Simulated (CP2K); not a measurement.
# CH5FNO2V (SMILES C[O][V]([NH2])(=[O])[F]): PM6

What is the energy difference between two shapes of CH5FNO2V at PM6? 

Program for the calculation: CP2K 2026.2.

7 further runs of the same task are left out: 3 that didn't finish, 4 set aside as unsound or not needed.

## 1. Starting point

The species is CH5FNO2V (11 atoms), meant as a singlet with charge 0. SMILES: `C[O][V]([NH2])(=[O])[F]`. Geometry: a rough force-field guess. This is one conformer, not always the lowest.

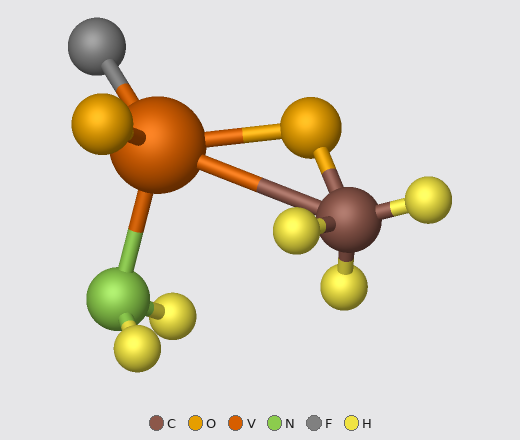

Viewed from a chosen angle; carbon brown, oxygen amber, vanadium orange, nitrogen green, fluorine grey, hydrogen yellow.

## 2. Energy and forces at PM6

Contents of calc.inp:

```
&GLOBAL
    PROJECT calc
    RUN_TYPE ENERGY_FORCE
    PRINT_LEVEL MEDIUM
&END GLOBAL

&FORCE_EVAL
    METHOD QS
    &DFT
        ! Quickstep
        &QS
            METHOD PM6
            EPS_DEFAULT 1.0E-10
            &SE
                &COULOMB
                    CUTOFF [angstrom] 50
                    RC_RANGE [angstrom] 0
                &END COULOMB
                &EXCHANGE
                    CUTOFF [angstrom] 50
                    RC_RANGE [angstrom] 0
                &END EXCHANGE
            &END SE
        &END QS
        ! isolated system
        &POISSON
            PERIODIC NONE
            POISSON_SOLVER ANALYTIC
        &END POISSON
        &SCF
            SCF_GUESS ATOMIC
            EPS_SCF 1.0E-07
            MAX_SCF 50
            &OT
                MINIMIZER DIIS
                PRECONDITIONER FULL_SINGLE_INVERSE
            &END OT
            &OUTER_SCF
                EPS_SCF 1.0E-07
                MAX_SCF 8
            &END OUTER_SCF
        &END SCF
        ! extra output
        &PRINT
            &MOMENTS
                PERIODIC F
                REFERENCE COM
                MAX_MOMENT 1
            &END MOMENTS
            &MO_CUBES
                NLUMO 1
                NHOMO -1
                WRITE_CUBE F
            &END MO_CUBES
            &HIRSHFELD OFF
            &END HIRSHFELD
        &END PRINT
    &END DFT
    &SUBSYS
        &CELL
            ABC 10.8 12.4 12.1
            PERIODIC NONE
        &END CELL
        &COORD
            C     -0.008800    -1.179200    -1.141900
            O     -0.940600    -0.054900    -1.171100
            V     -0.232200     1.234100     0.114700
            N      0.330400     0.286200     1.882200
            O      1.254100     1.965100    -0.547600
            F     -1.507200     2.616800     0.474100
            H      1.015700    -0.763800    -1.166300
            H     -0.198800    -1.751800    -2.052200
            H     -0.221500    -1.718200    -0.194600
            H      1.109200    -0.300700     1.725900
            H     -0.535000    -0.390500     2.097400
        &END COORD
        &TOPOLOGY
            &CENTER_COORDINATES
            &END CENTER_COORDINATES
        &END TOPOLOGY
    &END SUBSYS
    ! extra output
    &PRINT
        &FORCES ON
        &END FORCES
    &END PRINT
&END FORCE_EVAL
```

On the command line:

```console
OMP_NUM_THREADS=1 cp2k.psmp -i calc.inp > calc.out 2>&1
```

Log:

```text
CP2K| version string:                                       CP2K version 2026.2
[...]
 GLOBAL| Method name                                                        CP2K
[...]
 GLOBAL| Run type                                                   ENERGY_FORCE
[...]
                             - Atoms:                                         11
[...]
                             - Spherical basis functions:                     34
[...]
 Number of electrons:                                                         38
[...]
     1 OT DIIS     0.80E-01    0.0     0.27423517       -49.5314684949 -4.95E+01
[...]
    17 OT DIIS     0.80E-01    0.0     0.00000010       -56.2219376640 -1.58E-12
  *** SCF run converged in    17 steps ***
  Core-core repulsion energy [eV]:                           3009.70106178484002
  Core Hamiltonian energy [eV]:                             -2559.89785141905531
  Two-electron integral energy [eV]:                        -3959.35987459811531
  Electronic energy [eV]:                                   -4539.57778871811206
  Total energy [eV]:                                        -1529.87672693327272
  Atomic reference energy [eV]:                              1524.33525476207910
  Heat of formation [kcal/mol]:                              -127.78939418767578
[...]
 SE_DIPOLE| Moment [Debye]          0.38844949       5.54965040      -0.88289934
 SE_DIPOLE| Derivative [a.u.]       0.00000000       0.00000000       0.00000000
 *** WARNING in qs_scf_post_se.F:140 :: Printing of MO cube files not ***
 *** implemented for Semi-Empirical method.                           ***
 ENERGY| Total FORCE_EVAL ( QS ) energy [hartree]            -56.221937663956936
 FORCES| Atomic forces [hartree/bohr]
 FORCES|   Atom     x               y               z               |f|
 FORCES|      1 -1.73434435E-02  2.45548346E-02  2.49377156E-03   3.01654411E-02
 FORCES|      2  2.96240936E-02  1.93108921E-03  3.00865916E-02   4.22672334E-02
 FORCES|      3  4.54277219E-02  5.03572950E-02 -2.01903859E-02   7.07614779E-02
 FORCES|      4 -5.90365946E-02 -1.43966784E-02 -3.68721027E-02   7.10783779E-02
 FORCES|      5 -8.09616711E-02 -4.48752658E-02  3.83774836E-02   1.00206851E-01
 FORCES|      6  3.22856554E-02 -3.80570656E-02 -8.33069002E-03   5.05974720E-02
 FORCES|      7  1.50273331E-03 -2.61923770E-03 -2.71486704E-05   3.01982625E-03
 FORCES|      8 -1.97742490E-03 -3.42584330E-03  3.56037112E-04   3.97157072E-03
 FORCES|      9  2.56567124E-03 -2.84806091E-03 -8.82015624E-03   9.61713450E-03
 FORCES|     10  1.05169174E-02 -1.22395163E-03  7.34582128E-03   1.28866093E-02
 FORCES|     11  3.73963414E-02  3.06028844E-02 -4.41922166E-03   4.85237303E-02
 FORCES| Sum    -1.82492910E-15  7.21644966E-16  5.27355937E-16
 FORCES| Total atomic force                                       2.03205363E-15
[...]
```

It took 1.2 s on 1 thread of AMD EPYC 9R45 (Zen 5), shared host; peak memory 0.19 GiB.

## 3. The distorted shape at the same level

Contents of mol.inp:

```
&GLOBAL
 PROJECT mol
 RUN_TYPE ENERGY_FORCE
 PRINT_LEVEL MEDIUM
&END GLOBAL

&FORCE_EVAL
 METHOD Quickstep
 &DFT
  CHARGE 0
  MULTIPLICITY 1
  &QS
   METHOD PM6
   EPS_DEFAULT 1.0E-10
   &SE
    &COULOMB
     CUTOFF [angstrom] 50
     RC_RANGE [angstrom] 0
    &END COULOMB
    &EXCHANGE
     CUTOFF [angstrom] 50
     RC_RANGE [angstrom] 0
    &END EXCHANGE
   &END SE
  &END QS
  &POISSON
   PERIODIC NONE
   POISSON_SOLVER ANALYTIC
  &END POISSON
  &SCF
   SCF_GUESS ATOMIC
   EPS_SCF 1.0E-07
   MAX_SCF 50
   &OT ON
    MINIMIZER DIIS
    PRECONDITIONER FULL_SINGLE_INVERSE
   &END OT
   &OUTER_SCF
    EPS_SCF 1.0E-07
    MAX_SCF 8
   &END OUTER_SCF
  &END SCF
  &PRINT
   &MOMENTS
    PERIODIC F
    REFERENCE COM
    MAX_MOMENT 1
   &END MOMENTS
   &MO_CUBES
    NLUMO 1
    NHOMO -1
    WRITE_CUBE F
   &END MO_CUBES
   &HIRSHFELD OFF
   &END HIRSHFELD
  &END PRINT
 &END DFT
 &SUBSYS
  &CELL
   ABC [angstrom] 10.8 12.5 12.1
   PERIODIC NONE
  &END CELL
  &COORD
   C      0.550311    -1.853817    -1.124379
   O     -0.940600    -0.054900    -1.171100
   V     -0.232200     1.234100     0.114700
   N      0.330400     0.286200     1.882200
   O      1.254100     1.965100    -0.547600
   F     -1.507200     2.616800     0.474100
   H      1.015700    -0.763800    -1.166300
   H     -0.198800    -1.751800    -2.052200
   H     -0.221500    -1.718200    -0.194600
   H      1.109200    -0.300700     1.725900
   H     -0.535000    -0.390500     2.097400
  &END COORD
  &TOPOLOGY
   &CENTER_COORDINATES
   &END CENTER_COORDINATES
  &END TOPOLOGY
 &END SUBSYS
 &PRINT
  &FORCES ON
  &END FORCES
 &END PRINT
&END FORCE_EVAL
```

On the command line:

```console
OMP_NUM_THREADS=1 cp2k.psmp -i mol.inp -o mol.out
```

Log (excerpt; [...] marks lines left out):

```text
CP2K| version string:                                       CP2K version 2026.2
[...]
 GLOBAL| Method name                                                        CP2K
[...]
 GLOBAL| Run type                                                   ENERGY_FORCE
[...]
                             - Atoms:                                         11
[...]
                             - Spherical basis functions:                     34
[...]
 Number of electrons:                                                         38
[...]
     1 OT DIIS     0.80E-01    0.0     0.27296378       -49.8552407897 -4.99E+01
[...]
    21 OT DIIS     0.80E-01    0.0     0.00000010       -55.9922583401 -2.23E-12
  *** SCF run converged in    21 steps ***
  Core-core repulsion energy [eV]:                           2897.60844050037258
  Core Hamiltonian energy [eV]:                             -2560.33745525839549
  Two-electron integral energy [eV]:                        -3721.79563986087487
  Electronic energy [eV]:                                   -4421.23527518883202
  Total energy [eV]:                                        -1523.62683468846012
  Atomic reference energy [eV]:                              1524.33525476207910
  Heat of formation [kcal/mol]:                                16.33655628710912
[...]
 SE_DIPOLE| Moment [Debye]         -0.62263720       8.20959628      -0.10699043
 SE_DIPOLE| Derivative [a.u.]       0.00000000       0.00000000       0.00000000
 *** WARNING in qs_scf_post_se.F:140 :: Printing of MO cube files not ***
 *** implemented for Semi-Empirical method.                           ***
 ENERGY| Total FORCE_EVAL ( QS ) energy [hartree]            -55.992258340121168
[...]
```

It took 1.2 s on 1 thread of AMD EPYC 9R45 (Zen 5), shared host; peak memory 0.19 GiB.

## 4. Summary of results

Level: PM6.

```
                                                  quantity            value
                                 first shape: total energy     -56.22194 Eh
                                first shape: dipole moment           5.63 D
    first shape: heat of formation at this unrelaxed shape  -127.8 kcal/mol
                     first shape: largest force on an atom       5.153 eV/Å
                             distorted shape: total energy     -55.99226 Eh
                            distorted shape: dipole moment           8.23 D
distorted shape: heat of formation at this unrelaxed shape    16.3 kcal/mol
                 distorted shape: largest force on an atom      10.314 eV/Å
                    energy change with the atoms displaced         6.250 eV
```

One bond (distorted shape) is far stretched, which a spin-restricted single reference describes badly. With the atoms displaced the energy rises by 6.25 eV (603 kJ/mol). The first shape isn't relaxed at this level, so the change isn't measured from a minimum. The largest force (first shape) is 5.15 eV/Å: the shape isn't a stationary point for this species at this level.
